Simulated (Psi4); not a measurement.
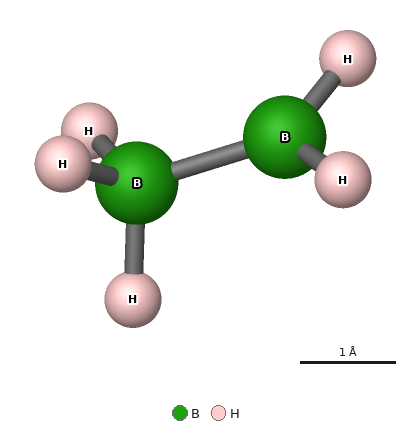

Figure 1. The structure (ball-and-stick view, seen at a tilt).

Single-point calculation of B2H5 (charge −1)

- system: B2H5, charge −1
- method: FNO-CCSD/pcseg-0, RHF (Psi4 1.11)

The geometry comes from this level: GFN2-xTB.

What the program printed
```
Psi4 1.11 release

   => Loading Basis Set <=

    Name: PCSEG-0
    Role: ORBITAL
    Keyword: BASIS

         ---------------------------------------------------------
                                   SCF
                              RHF Reference
                        1 Threads,   1525 MiB Core
         ---------------------------------------------------------

  ==> Geometry <==

    Molecular point group: c1
    Full point group: C1

    Geometry (in Angstrom), charge = -1, multiplicity = 1:

       Center              X                  Y                   Z               Mass
    ------------   -----------------  -----------------  -----------------  -----------------
         B           -0.000506872130     0.005563543574    -0.872687985284    11.009305360000
         B           -0.000506872130     0.005563543574     0.807803014716    11.009305360000
         H           -0.000506872130     0.973885967147    -1.588975880514     1.007825032230
         H            0.007070853855    -0.997865967336    -1.536456603921     1.007825032230
         H           -0.976177129070    -0.625087552976     1.244723328095     1.007825032230
         H            0.997495580910    -0.593147485110     1.239539803114     1.007825032230
         H           -0.016808467598     1.120664673619     1.349961486197     1.007825032230

  Running in c1 symmetry.

  Rotational constants: A =      2.83911  B =      0.61519  C =      0.57313 [cm^-1]
  Rotational constants: A =  85114.28720  B =  18442.84194  C =  17182.06663 [MHz]
  Nuclear repulsion =   26.045678331793063

  Charge       = -1
  Multiplicity = 1
  Electrons    = 16
  Nalpha       = 8
  Nbeta        = 8

  ==> Algorithm <==

  SCF Algorithm Type is PK.
  DIIS enabled.
  MOM disabled.
  Fractional occupation disabled.
  Guess Type is SAD.
  Energy threshold   = 1.00e-08
  Density threshold  = 1.00e-08
  Integral threshold = 1.00e-12

  ==> Primary Basis <==

  Basis Set: PCSEG-0
    Blend: PCSEG-0
    Number of shells: 20
    Number of basis functions: 28
    Number of Cartesian functions: 28
    Spherical Harmonics?: true
    Max angular momentum: 1

  ==> Integral Setup <==

  Using in-core PK algorithm.
   Calculation information:
      Number of atoms:                   7
      Number of AO shells:              20
      Number of primitives:             33
      Number of atomic orbitals:        28
      Number of basis functions:        28

      Integral cutoff                 1.00e-12
      Number of threads:                 1

  Performing in-core PK
  Using 165242 doubles for integral storage.
  We computed 22132 shell quartets total.
  Whereas there are 22155 unique shell quartets.

  ==> DiskJK: Disk-Based J/K Matrices <==

    J tasked:                  Yes
    K tasked:                  Yes
    wK tasked:                  No
    Memory [MiB]:             1144
    Schwarz Cutoff:          1E-12

  Minimum eigenvalue in the overlap matrix is 3.5920983897E-03.
  Reciprocal condition number of the overlap matrix is 7.5266019368E-04.
    Using symmetric orthogonalization.

  ==> Pre-Iterations <==

  SCF Guess: Superposition of Atomic Densities via on-the-fly atomic UHF (no occupation information).

   -------------------------
    Irrep   Nso     Nmo
   -------------------------
     A         28      28
   -------------------------
    Total      28      28
   -------------------------

  ==> Iterations <==

                        Total Energy        Delta E     RMS |[F,P]|

   @RHF iter SAD:   -51.13711225585876   -5.11371e+01   0.00000e+00
   @RHF iter   1:   -51.99434345249092   -8.57231e-01   1.15652e-02 ADIIS/DIIS/SHIFT
   @RHF iter   2:   -52.07228536659304   -7.79419e-02   1.97759e-03 ADIIS/DIIS
   @RHF iter   3:   -52.07726243811125   -4.97707e-03   7.36107e-04 ADIIS/DIIS
   @RHF iter   4:   -52.07818502789247   -9.22590e-04   1.46671e-04 ADIIS/DIIS
   @RHF iter   5:   -52.07822267514018   -3.76472e-05   3.86008e-05 DIIS
   @RHF iter   6:   -52.07822506665911   -2.39152e-06   7.70390e-06 DIIS
   @RHF iter   7:   -52.07822516513934   -9.84802e-08   9.91998e-07 DIIS
   @RHF iter   8:   -52.07822516646157   -1.32223e-09   1.30513e-07 DIIS
   @RHF iter   9:   -52.07822516648805   -2.64819e-11   4.11608e-08 DIIS
   @RHF iter  10:   -52.07822516649291   -4.86011e-12   1.72445e-08 DIIS
   @RHF iter  11:   -52.07822516649389   -9.73444e-13   2.06982e-09 DIIS
  Energy and wave function converged.

  ==> Post-Iterations <==

    Orbital Energies [Eh]
    ---------------------

    Doubly Occupied:

       1A     -7.377363     2A     -7.286171     3A     -0.512569
       4A     -0.413470     5A     -0.285352     6A     -0.200814
       7A     -0.181608     8A     -0.171303

    Virtual:

       9A      0.290140    10A      0.461090    11A      0.486284
      12A      0.509485    13A      0.532436    14A      0.553857
      15A      0.580871    16A      0.643375    17A      0.798306
      18A      0.820801    19A      0.846155    20A      0.902946
      21A      0.965805    22A      0.994980    23A      1.182189
      24A      1.291297    25A      1.308927    26A      1.316335
      27A      1.337245    28A      1.402766

    Final Occupation by Irrep:
              A
    DOCC [     8 ]
    NA   [     8 ]
    NB   [     8 ]

  @RHF Final Energy:   -52.07822516649389

   => Energetics <=

    Nuclear Repulsion Energy =             26.0456783317930629
    One-Electron Energy =                -123.3905095898856104
    Two-Electron Energy =                  45.2666060915986534
    Total Energy =                        -52.0782251664938869

Computation Completed

Properties will be evaluated at   0.000000,   0.000000,   0.000000 [a0]

Properties computed using the SCF density matrix

 Multipole Moments:

 ------------------------------------------------------------------------------------
     Multipole            Electronic (a.u.)      Nuclear  (a.u.)        Total (a.u.)
 ------------------------------------------------------------------------------------

 L = 1.  Multiply by 2.5417464519 to convert [e a0] to [Debye]
 Dipole X            :         -0.0123067            0.0113483           -0.0009584
 Dipole Y            :          0.1069251           -0.1245612           -0.0176361
 Dipole Z            :         -1.8135642            0.7263489           -1.0872153
 Magnitude           :                                                    1.0873588

 ------------------------------------------------------------------------------------

	total time  =          1 seconds =       0.02 minutes
 MINTS: Wrapper to libmints.

   Calculation information:
      Number of threads:                 1
      Number of atoms:                   7
      Number of AO shells:              20
      Number of SO shells:              20
      Number of primitives:             33
      Number of atomic orbitals:        28
      Number of basis functions:        28

      Number of irreps:                  1
      Integral cutoff                 1.00e-12
      Number of functions per irrep: [  28 ]

 OEINTS: Overlap, kinetic, potential, dipole, and quadrupole integrals
         stored in file 35.

      Computing two-electron integrals...done
      Computed 69337 non-zero two-electron integrals.
        Stored in file 33.

        *******************************************************
        *                                                     *
        *               Frozen Natural Orbitals               *
        *                                                     *
        *******************************************************

        ==> Transform (OV|OV) integrals <==

	Presorting SO-basis two-electron integrals.
	Sorting File: SO Ints (nn|nn) nbuckets = 1
	Constructing frozen core operators
	Starting first half-transformation.
	Sorting half-transformed integrals.
	First half integral transformation complete.
	Starting second half-transformation.
	Two-electron integral transformation complete.

        ==> Build MP2 amplitudes, OPDM, and NOs <==

        OS MP2 correlation energy:            -0.108287433853
        SS MP2 correlation energy:            -0.020672603721
        MP2 correlation energy:               -0.128960037573
      * MP2 total energy:                    -52.207185204067

        Cutoff for significant NO occupancy: 1.000e-06

        No. virtuals per irrep (original):  [  20 ]
        No. virtuals per irrep (truncated): [  20 ]

        Retaining 20 of 20 virtual orbitals.

	total time  =          0 seconds =       0.00 minutes

        ==> Transform all two-electron integrals <==

	Presorting SO-basis two-electron integrals.
	Sorting File: SO Ints (nn|nn) nbuckets = 1
	Constructing frozen core operators
	Starting first half-transformation.
	Sorting half-transformed integrals.
	First half integral transformation complete.
	Starting second half-transformation.
	Two-electron integral transformation complete.

	total time  =          0 seconds =       0.00 minutes

        **********************************************************
        *                                                        *
        *                   CCSD Integral Sort                   *
        *                                                        *
        **********************************************************

        CC integral sort will use                      2.02 mb

        Number of (ab|cd) temporary files:                2
        Number of (ab|ci) temporary files:                3
        Starting temporary file number:                 270

        Initial sort........done.

        Sort (IJ|KL)........done.
        Sort (IJ|KA) 1/2....done.
        Sort (IJ|KA) 2/2....done.
        Sort (IA|JB)........done.
        Sort (IJ|AB)........done.
        Sort (IA|BC) 1/3....done.
        Sort (IA|BC) 2/3....done.
        Sort (IA|BC) 3/3....done.
        Sort (AB|CD) 1/2....done.
        Sort (AB|CD) 2/2....done.

	total time  =          0 seconds =       0.00 minutes

        *****************************************************
        *                                                   *
        *                       CCSD                        *
        *                                                   *
        *****************************************************

  ==> Input parameters <==

        Freeze core orbitals?                 yes
        Use frozen natural orbitals?          yes
        r_convergence:                  1.000e-07
        e_convergence:                  1.000e-06
        Number of DIIS vectors:                 8
        Number of frozen core orbitals:         2
        Number of active occupied orbitals:     6
        Number of active virtual orbitals:     20
        Number of frozen virtual orbitals:      0

  ==> Memory <==

        available memory =                           1525.88 mb
        minimum memory requirements for CCSD =          0.34 mb

  ==> Define tiling <==

        v(ab,cd) diagrams will be evaluated in   1 blocks.
        v(ab,ci) diagrams will be evaluated in   1 blocks over ov2.
        v(ab,ci) diagrams will be evaluated in   1 blocks over ov.

  Allocate cpu memory (     0.71 mb).....done.
  Initialize cpu memory..................done.

  ==> MP4(SDQ) <==

        1st-order doubles amplitudes...............done.
        MP2 energy.................................done.
        MP3 energy.................................done.
        2nd-order singles and doubles amplitudes...done.
        MP4(SD)....................................done.
        MP4(Q).....................................done.

  Begin singles and doubles coupled cluster iterations

   Iter  DIIS          Energy       d(Energy)          |d(T)|     time
      0   0 1   -0.1566052960   -0.1566052960    0.0184101075        0
      1   1 1   -0.1582262658   -0.0016209698    0.0088013216        0
      2   2 1   -0.1594758699   -0.0012496042    0.0047269812        0
      3   3 1   -0.1594034835    0.0000723865    0.0011546173        0
      4   4 1   -0.1593677298    0.0000357536    0.0003985931        0
      5   5 1   -0.1593766213   -0.0000088915    0.0001075510        0
      6   6 1   -0.1593756650    0.0000009563    0.0000184797        0
      7   7 1   -0.1593755450    0.0000001199    0.0000044071        0
      8   8 1   -0.1593755731   -0.0000000281    0.0000015270        0
      9   8 2   -0.1593755708    0.0000000023    0.0000004222        1
     10   8 3   -0.1593755694    0.0000000014    0.0000001617        0
     11   8 4   -0.1593755701   -0.0000000007    0.0000000714        0

  CCSD iterations converged!

        T1 diagnostic:                         0.012790134235
        D1 diagnostic:                         0.040544811937

        OS MP2 FNO correction:                 0.000000000000
        SS MP2 FNO correction:                 0.000000000000
        MP2 FNO correction:                    0.000000000000

        OS MP2 correlation energy:            -0.108287433853
        SS MP2 correlation energy:            -0.020672603721
        MP2 correlation energy:               -0.128960037573
      * MP2 total energy:                    -52.207185204067

        OS MP2.5 correlation energy:          -0.119265347913
        SS MP2.5 correlation energy:          -0.021147491771
        MP2.5 correlation energy:             -0.140412839684
      * MP2.5 total energy:                  -52.218638006178

        OS MP3 correlation energy:            -0.130243261973
        SS MP3 correlation energy:            -0.021622379821
        MP3 correlation energy:               -0.151865641794
      * MP3 total energy:                    -52.230090808288

        OS MP4(SDQ) correlation energy:       -0.136011332303
        SS MP4(SDQ) correlation energy:       -0.020409226206
        MP4(SDQ) correlation energy:          -0.157489108437
      * MP4(SDQ) total energy:               -52.235714274931

        OS CCSD correlation energy:           -0.138184933895
        SS CCSD correlation energy:           -0.021190636214
        CCSD correlation energy:              -0.159375570110
      * CCSD total energy:                   -52.237600736604

  Total time for CCSD iterations:        0.16 s (user)
                                         0.19 s (system)
                                            1 s (total)

  Time per iteration:                    0.01 s (user)
                                         0.02 s (system)
                                         0.09 s (total)

	total time  =          2 seconds =       0.03 minutes

    Psi4 run time: 0:00:02.58
```

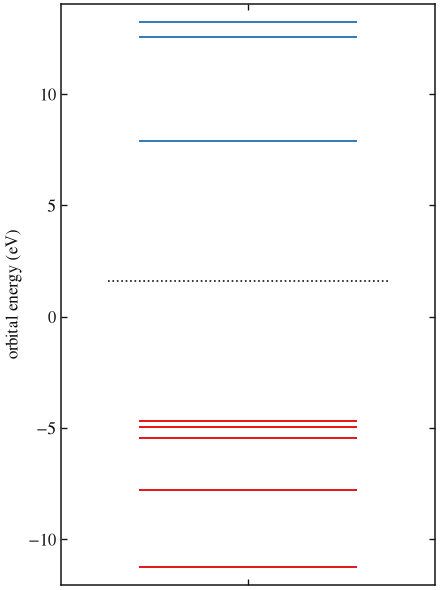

Figure 2. Orbital energies near the frontier (SCF reference); the dotted line parts filled from empty levels, and levels within 0.02 eV of each other stand side by side. Highest filled −4.66 eV, lowest empty 7.90 eV, 12.56 eV apart.

This output came from the following input.

Input (b2h5.inp)
```
memory 1.6 GB

molecule geom {
  -1 1
  B
  B 1 1.680491
  H 1 1.204457 2 126.49109
  H 1 1.203128 3 110.02386 2 -179.61591
  H 2 1.24119 1 110.61075 4 -57.55497
  H 2 1.241314 5 105.33694 1 -119.23939
  H 2 1.240021 5 107.0181 6 -113.63114
  units angstrom
  no_reorient
  no_com
}

set {
  freeze_core true
  level_shift 0.3
  maxiter 80
}

energy('fno-ccsd/pcseg-0')
```

Launched with:
```bash
psi4 -n 1 b2h5.inp b2h5.out
```

Summary

| quantity | value |
| --- | --- |
| outcome | converged |
| total energy | −52.237601 hartree |
| SCF energy | −52.078225 hartree |
| MP2 energy | −52.207185 hartree |
| CCSD energy | −52.237601 hartree |
| correlation energy | −0.159376 hartree |
| basis functions | 28 |
| T1 diagnostic | 0.013 |
| HOMO of the SCF reference | −4.66 eV |
| LUMO of the SCF reference | 7.90 eV |
| hardware | 1 thread of AMD EPYC (Zen 3), 16 GiB of memory available, shared host |
| wall time | 4.2 s |
| peak memory | 0.18 GiB |

Remarks

Settings chosen away from the usual ones: level_shift set to 0.3.
